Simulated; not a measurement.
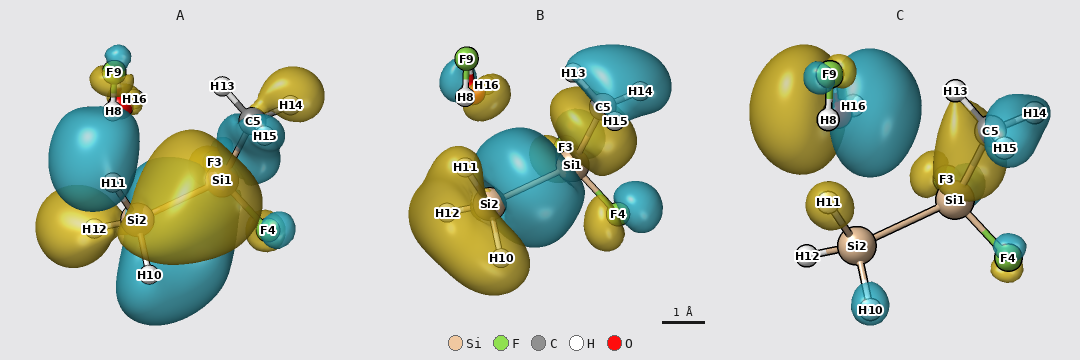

The picture shows: CH6F2Si2···H2O···HF. Three frontier orbitals at ±0.06 Å⁻³ᐟ² (yellow and cyan are the two phases), in no order.

The reactant side of a reaction path; geometry: PBE0-D4/def2-TZVP.

The calculation used an electronic-structure code, RKS PBE0-D4/def2-TZVPP.

```yaml
atoms:
  - { symbol: Si, position_ang: [-0.5470, 1.1248, -0.6826] }
  - { symbol: Si, position_ang: [1.1246, -0.2862, -1.5327] }
  - { symbol: F, position_ang: [-2.0013, 0.5579, -1.0503] }
  - { symbol: F, position_ang: [-0.4524, 2.5050, -1.4887] }
  - { symbol: C, position_ang: [-0.4666, 1.5232, 1.1184] }
  - { symbol: H, position_ang: [-0.7986, -2.0306, 1.0481] }
  - { symbol: O, position_ang: [-0.8782, -1.7405, 0.1344] }
  - { symbol: H, position_ang: [1.4018, -1.4226, 1.1373] }
  - { symbol: F, position_ang: [1.1607, -1.6574, 2.0053] }
  - { symbol: H, position_ang: [2.1347, 0.5062, -2.2862] }
  - { symbol: H, position_ang: [1.8850, -0.9188, -0.4087] }
  - { symbol: H, position_ang: [0.5926, -1.3586, -2.4055] }
  - { symbol: H, position_ang: [-0.4719, 0.6198, 1.7293] }
  - { symbol: H, position_ang: [-1.3176, 2.1486, 1.4012] }
  - { symbol: H, position_ang: [0.4492, 2.0786, 1.3368] }
  - { symbol: H, position_ang: [-1.8151, -1.6495, -0.0562] }
```

### Which picture is the HOMO−1, the HOMO and the LUMO?

C is the HOMO−1 (−9.62 eV). It lies mainly on O7 (about 80 %); largely a lone pair of O7. B is the HOMO (−8.28 eV). Its weight (Hirshfeld) is mainly on Si2 (about 30 %), Si1 (about 25 %) and C5 (about 15 %). A is the LUMO (−0.30 eV). Its weight (Hirshfeld) is mainly on Si2 (about 35 %), Si1 (about 25 %), H11 (about 5 %) and H12 (about 5 %); π-bonding across Si2–Si1.

### What is the HOMO–LUMO gap?

7.98 eV between the orbital energies.

Cost: the PBE0-D4/def2-TZVPP run behind this (16 atoms in its input) took 2.4 s of wall time on one NVIDIA H100 GPU, with 4 threads of AMD EPYC 7R13. Launch command: `dft run in.yaml --threads 4 --pin off --events-out ev --progress --plain --max-ram 46080MiB --backend cuda --devices 0, --max-vram 37GiB`. The host and GPU were shared, so the time is rough. The program was a development build.
